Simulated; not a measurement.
# N₂ (singlet): trial inputs and their diagnosis at distance N1–N2 = 1.201 Å

3 inputs are run for N₂ (singlet) as typed; the log has to tell whether the result can be used and what must change.

Program: an electronic-structure code, Gaussian basis. Level of theory: the settings change from run to run. These are calculated values, not measurements.

23 further runs of the same task are left out: 15 that didn't finish, 8 set aside as unsound or not needed.

## Step 1: What is computed

The geometry derives from a PBE0/def2-TZVP stationary point (not a proven minimum). One bond is set to the value named and the two fragments are kept rigid.

2 atoms, charge 0, spin multiplicity 1.

Atoms are counted from 1 here; the program's logs count them from 0.

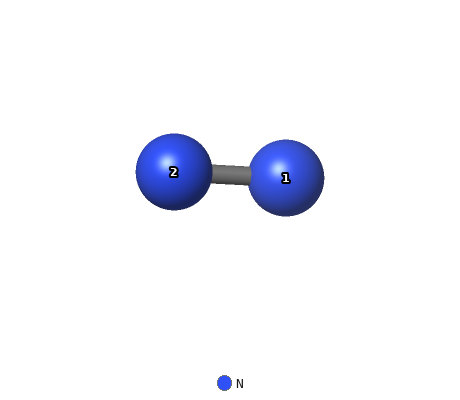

The structure; nitrogen blue; atoms are numbered from 1 in the order of the file.

As a file:

```mol
N2
  3D, bonds by distance, orders not assigned

  2  1  0  0  0  0  0  0  0  0999 V2000
    0.0000    0.0000    0.0000 N   0  0
    0.0000    0.0000    1.2010 N   0  0
  1  2  8  0
M  END
```

## Step 2: Attempt 1

in.yaml

```yaml
crystal:
  periodic: [false, false, false]
  atoms:
    - {symbol: N, position_ang: [0.000000, 0.000000, 0.000000]}
    - {symbol: N, position_ang: [0.000000, 0.000000, 1.201000]}
basis:
  gaussian: {orbitals: 6-31G}
magnetization: {spin_polarized: false}
correlation: {method: fic_mrcisd_q, electrons: valence}
output: {forces: true}
```

On the command line:

```
$ dft run in.yaml --threads 1 --pin off --events-out ev --progress --plain --max-ram 2393MiB
```

The program printed:

```text
Error: this correlation method needs an active space: name one as the reference
```

It took 0.03 s on 1 thread of Arm Neoverse V1, shared host.

Diagnosis: The run was refused. This method needs an active space and has none. To mend it, add an active_space block.

## Step 3: Attempt 2

in.yaml

```yaml
crystal:
  periodic: [false, false, false]
  atoms:
    - {symbol: N, position_ang: [0.000000, 0.000000, 0.000000]}
    - {symbol: N, position_ang: [0.000000, 0.000000, 1.201000]}
basis:
  gaussian: {orbitals: def2-SVP}
correlation: {method: sc_nevpt2, electrons: outside_noble_gas, active_space: {window: {electrons: 2, orbitals: 2}, places: [1, 2]}}
scf: {lower_state_search: off}
```

The command is unchanged.

The program printed:

```text
Error: invalid value for `correlation.active_space`: name one of window, places and ras
```

Wall time 0.03 s (1 thread of Arm Neoverse V1, shared host).

What is wrong: The run was refused. The active space is defined twice. Fix: keep one definition.

## Step 4: Attempt 3

in.yaml

```yaml
crystal:
  periodic: [false, false, false]
  atoms:
    - {symbol: N, position_ang: [0.000000, 0.000000, 0.000000]}
    - {symbol: N, position_ang: [0.000000, 0.000000, 1.201000]}
basis:
  gaussian: {orbitals: 6-31G}
magnetization: {spin_polarized: true, initial_magnetization: 0}
correlation: {method: mp2, electrons: outside_noble_gas}
frozen_core: true
output: {forces: true}
```

Same command.

The program printed:

```text
Error: YAML parse error: error: line 10 column 1: unknown field `frozen_core`, expected one of crystal, accuracy, basis, kpoints, hamiltonian, magnetization, projection, total_charge, correlation, batch, efield, external_charges, scf, relax, neb, saddle, md, ramp, phonons, dielectric, real_time, elastic, magnetic_configurations, gw, evaluate, workflow, output, checkpoint, execution
  --> <input>:10:1
   |
 8 | magnetization: {spin_polarized: true, initial_magnetization: 0}
 9 | correlation: {method: mp2, electrons: outside_noble_gas}
10 | frozen_core: true
   | ^ unknown field `frozen_core`, expected one of crystal, accuracy, basis, kpoints, hamiltonian, magnetization, projection, total_charge, correlation, batch, efield, external_charges, scf, relax, neb, saddle, md, ramp, phonons, dielectric, real_time, elastic, magnetic_configurations, gw, evaluate, workflow, output, checkpoint, execution
11 | output: {forces: true}
   |
```

Run time: 0.03 s. Hardware: 1 thread of Arm Neoverse V1, shared host.

What is wrong: The run was refused. The input holds a key that the program doesn't read here. To mend it, remove it or spell it as the reference does.

## Step 5: How the runs ended

| attempt | level | ended | cause | time |
| --- | --- | --- | --- | --- |
| 1 | 'fic_mrcisd_q'/6-31G | refused | this method needs an active space and has none | 0.03 s |
| 2 | NEVPT2(2,2)/def2-SVP | refused | the active space is defined twice | 0.03 s |
| 3 | MP2 on UHF/6-31G | refused | the input holds a key that the program doesn't read here | 0.03 s |

3 refused.
